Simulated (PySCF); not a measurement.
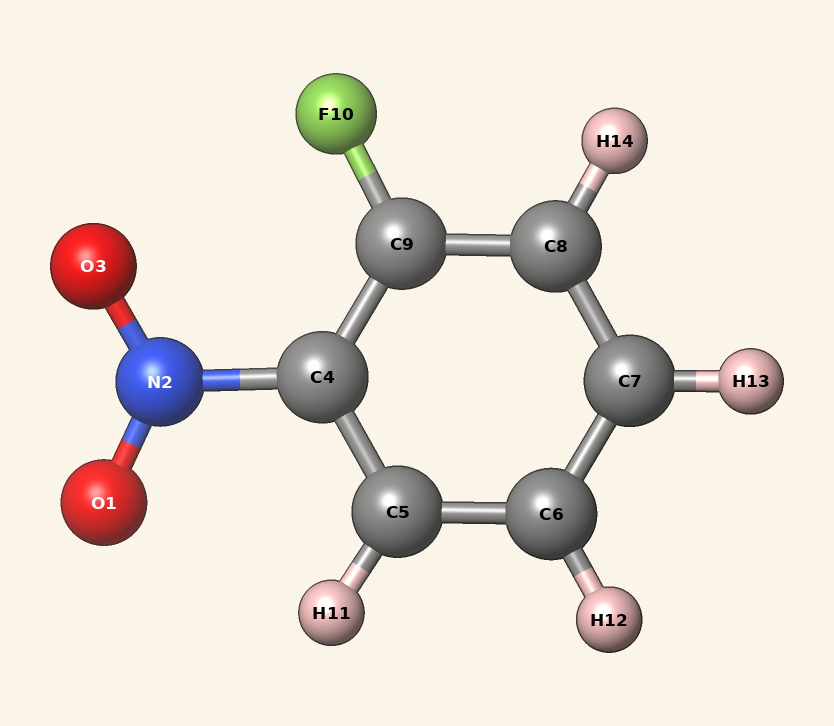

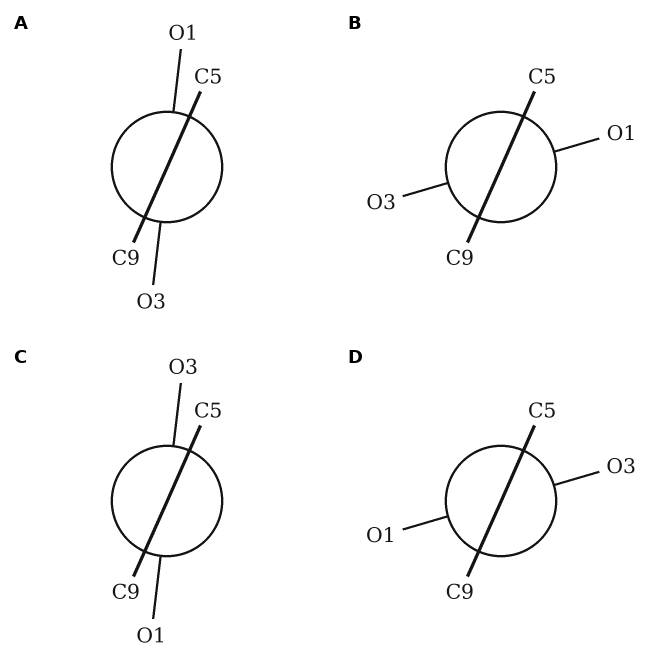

Depth is shown by fading: the farther an atom, the more it takes the colour of the background. Bonds that would overlap in a projection are set slightly apart. The computed structure is the end point of a PBE0-D3(BJ)/def2-SVP optimisation. No frequency run is at hand to confirm it as a minimum.

Question: Which Newman projection shows the view along C4–N2, with C4 in front?

Answer: A. The torsion angle C5–C4–N2–O1 is −10°, synperiplanar (eclipsed).

The PBE0-D3(BJ)/def2-SVP geometry optimisation behind this (14 atoms in its input) took 2.7 min (wall time) on one thread of Arm Neoverse V1, with a peak memory of 0.64 GiB. The host was shared with other jobs, which can slow a run.
